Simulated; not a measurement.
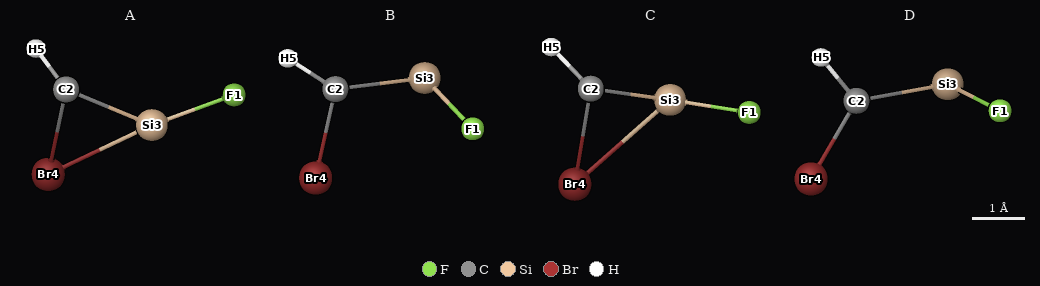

4 geometries from one relaxation of CHBrFSi (charge +1), in shuffled order. The picture is a ball-and-stick view, seen at a tilt.



All numbers below come from an electronic-structure code, RKS PBE-D4/def2-SVP. (force threshold 0.03 eV/Å; at most 250 steps)

Question: Order the frames from highest to lowest energy.

Answer: A, C, B, D. They are steps 0, 3, 7, 17, at +2.137 eV, +0.907 eV, +0.182 eV relative to the last. The largest move after the best rigid fit is that of Si3, 1.03 Å. Largest moves by element: Si 1.03 Å, F 0.63 Å, C 0.57 Å, Br 0.53 Å, H 0.28 Å. Among the contacts that change: Si3–Br4 2.327 → 3.258 Å, C2–Br4 2.126 → 1.806 Å, F1–Si3 1.710 → 1.616 Å, C2–Si3 1.924 → 1.951 Å. Bonds break: Si3–Br4 (2.33 → 3.26 Å). Bond angles that change, for instance: Si3–C2–Br4 69.9° → 120.2°, F1–Si3–C2 132.3° → 105.0°, Br4–C2–H5 103.1° → 112.3°. After 15 accepted moves (17 points after the start) the energy has fallen by 2.137 eV. Largest force component: 3.2 eV/Å at the start, 0.012 eV/Å at the end. The line search rejected the trial steps at points 12, 16 of the run, counted from 0.

Run time: a run of the calculation behind this (5 atoms in its input) took 30 s on 2 threads of Intel Xeon Platinum 8259CL. Launch command: `dft run in.yaml --threads 2 --pin off --events-out ev --progress --plain --max-ram 4352MiB`. The host was shared with other jobs. The program was a development build.
